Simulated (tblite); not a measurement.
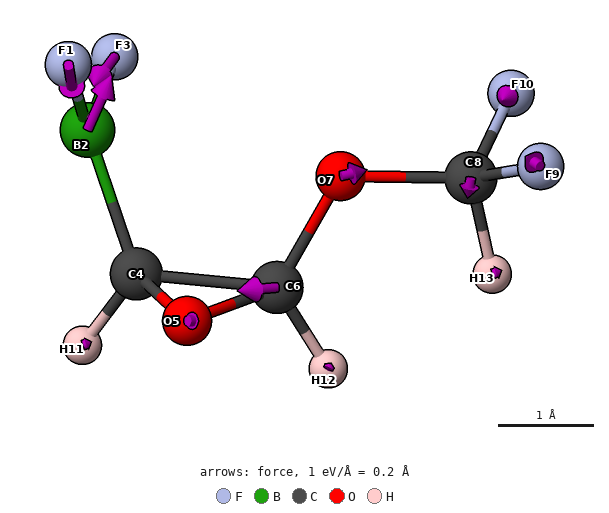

Starting geometry of C3H3BF4O2 with the computed forces as purple arrows. A ball-and-stick model, seen face on.

These are results of GFN2-xTB geometry optimisation, gas phase (tblite), not measurements. 

Question: Is this structure relaxed? If not, where do the atoms go?

Answer: It isn't relaxed: the largest force vector, on F1, is 4.11 eV/Å. The final displacements have little in common with the starting forces (cosine between the two patterns 0.27). The energy falls by 31.9 kcal/mol in 199 geometry steps. The atom that moves furthest after the best rigid fit is F9 (2.45 Å). Largest moves by element: F 2.45 Å, H 2.16 Å, O 1.48 Å, C 0.61 Å, B 0.58 Å. Near-neighbour distances that change, for instance: F1–B2 1.453 → 1.309 Å, B2–F3 1.429 → 1.310 Å, O5–C6 1.416 → 1.364 Å, C8–F10 1.375 → 1.336 Å. Bond angles that change, for instance: O7–C6–H12 121.0° → 107.3°, B2–C4–C6 113.9° → 127.1°, O5–C6–O7 110.8° → 121.1°. Among other motions, torsion angles change about C6–O7 by about 160°, O7–C8 by about 25°. The run took 1.2 s on 1 thread of Arm Neoverse V1 (shared host).
